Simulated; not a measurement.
A series of calculations on TiH2SF4

**1. Relaxation**

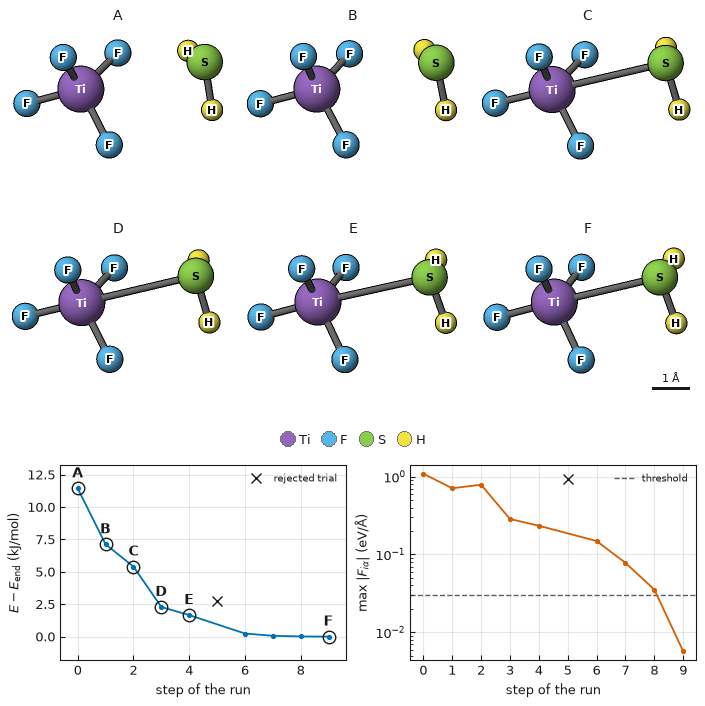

Frames of a relaxation of TiH2SF4, marked on the history of the run. Style: ball-and-stick. Shown at a tilt.

The run was meant to prepare an end point of a later path (reaction) calculation, from a guessed geometry; whether the relaxed structure still is that end point isn't judged here.

All numbers below come from RKS B3LYP/def2-SVP. Settings: no spin polarisation; force threshold 0.03 eV/Å; at most 50 steps.

What happens along the run?

Answer. An H atom moves most after the best rigid fit: 0.45 Å. Largest moves by element: H 0.45 Å, S 0.41 Å, F 0.23 Å, Ti 0.09 Å. Some distances before and after: S–Ti 3.597 → 3.129 Å, F–Ti 1.794 → 1.748 Å, H–S 1.381 → 1.353 Å, F–Ti 1.735 → 1.748 Å. Among the angles between lasting bonds that change: F–Ti–F 106.7° → 102.8°, F–Ti–F 111.2° → 115.0°, F–Ti–F 111.8° → 115.3°. The energy falls by 11.4 kJ/mol in 8 accepted moves (9 points after the start). The largest force component goes from 1.1 to 0.0057 eV/Å. The line search rejected the trial step at point 5 of the run, counted from 0. From step 0 to 1: an F atom moves most (0.15 Å), energy −4.31 kJ/mol. From step 1 to 2: an H atom moves most (0.19 Å), energy −1.72 kJ/mol. From step 2 to 3: an H atom moves most (0.08 Å), energy −3.12 kJ/mol. From step 3 to 4: an F atom moves most (0.11 Å), energy −0.63 kJ/mol. From step 4 to 9: the S atom moves most (0.13 Å), energy −1.66 kJ/mol.

```tsv
step	E − E(0), kJ/mol	largest force component, eV/Å	note
0	0.00	1.0943	
1	-4.31	0.7100	
2	-6.03	0.7883	
3	-9.15	0.2861	
4	-9.78	0.2343	
5	-8.70	0.9476	rejected
6	-11.20	0.1489	
7	-11.37	0.0780	
8	-11.42	0.0354	
9	-11.44	0.0057
```

**2. Relaxation**

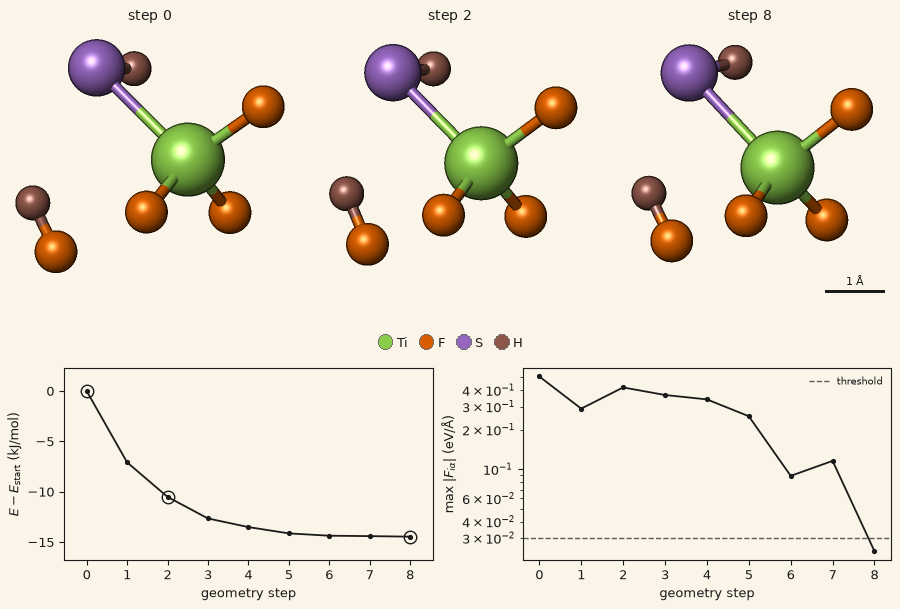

Frames of a relaxation of TiH₂SF₄, marked on the history of the run. Style: ball-and-stick. Shown at a tilt.

The run was meant to prepare an end point of a later path (reaction) calculation, from a guessed geometry; whether the relaxed structure still is that end point isn't judged here.

Method: RKS B3LYP/def2-SVP. (no spin polarisation; force threshold 0.03 eV/Å; at most 50 steps)

Question: Describe the path.

Answer: The atom that moves furthest after the best rigid fit is an F atom (0.40 Å). Largest moves by element: F 0.40 Å, H 0.32 Å, Ti 0.24 Å, S 0.16 Å. Near-neighbour distances that change, for instance: F–Ti 3.023 → 2.395 Å, H–Ti 3.040 → 2.556 Å, F–H 0.929 → 0.951 Å, S–Ti 2.382 → 2.374 Å. Bond angles that change, for instance: F–Ti–S 107.0° → 101.4°, F–Ti–F 105.5° → 100.8°, F–Ti–S 110.0° → 114.6°. Over 8 geometry steps the energy falls by 14.4 kJ/mol. Largest force component: 0.51 eV/Å at the start, 0.024 eV/Å at the end. Cost: 21 s on 4 threads of Intel(R) Xeon(R) 6975P-C (Granite Rapids), on a shared host, peak memory 0.3 GiB. From step 0 to 2: an H atom moves most (0.29 Å), energy −10.5 kJ/mol. From step 2 to 8: F and H atoms move most (0.12 Å), energy −3.95 kJ/mol.

```
step  E − E(0), kJ/mol  largest force component, eV/Å
   0              0.00                         0.5086
   1             -7.08                         0.2895
   2            -10.50                         0.4198
   3            -12.64                         0.3678
   4            -13.50                         0.3404
   5            -14.12                         0.2534
   6            -14.35                         0.0891
   7            -14.39                         0.1159
   8            -14.45                         0.0238
```

Limits of the set-up: the start holds two separate molecules, 2.6 Å apart at their closest, whose relative position is a soft coordinate and is computed without a dispersion correction.

**3. Path**

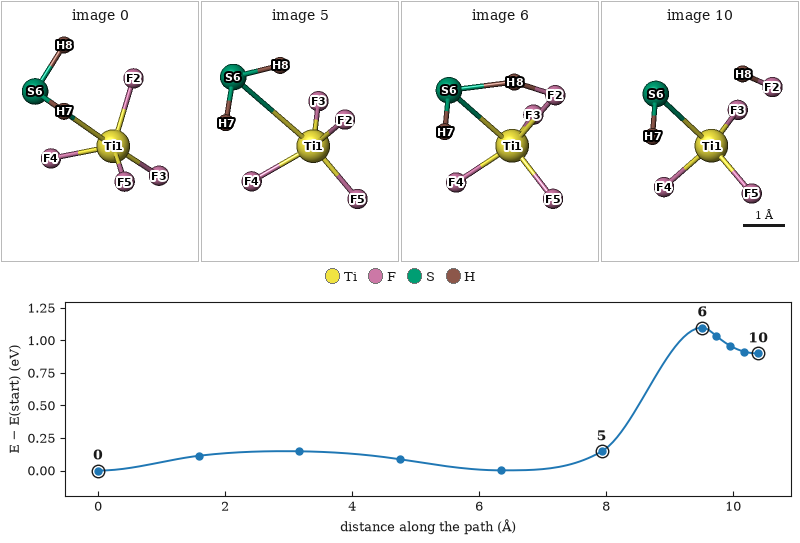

A nudged-elastic-band calculation for TiH$_{2}$SF$_{4}$. Images are numbered from 0 (start) to 10 (end). The picture is a ball-and-stick view, seen from a free direction.

Computed with an electronic-structure code, RKS B3LYP/def2-SVP. Settings: 9 movable images; climbing image; force threshold 0.03 eV/Å; iteration limit 60; starting path through a guess of the saddle point.

Q: Read off the barrier and say what moves.

A: The path has more than one stage, and so few images may leave a stage unresolved. Breaking: S6–H8 (1.35 → 1.63 at the top → 2.21 Å), Ti1–F2 (1.75 → 2.04 at the top → 2.39 Å). Forming: F2–H8 (2.77 → 1.16 at the top → 0.95 Å). The highest point, image 6, lies 1.10 eV above the start and 0.20 eV above the end; the end is at +0.90 eV relative to the start. The profile has 2 maxima (images 2, 6) with a dip at image 4 (0.00 eV), so the process runs in steps. The band converged in 43 iterations. The largest component of the band force went from 5.1 to 0.024 eV/Å. The climbing image converged on the top of the path. Its vibrational analysis gives one imaginary mode (631i cm⁻¹), as a transition state must have.

The run took 8.1 min on 4 threads of Intel(R) Xeon(R) 6975P-C (Granite Rapids), on a shared host, peak memory 0.34 GiB.
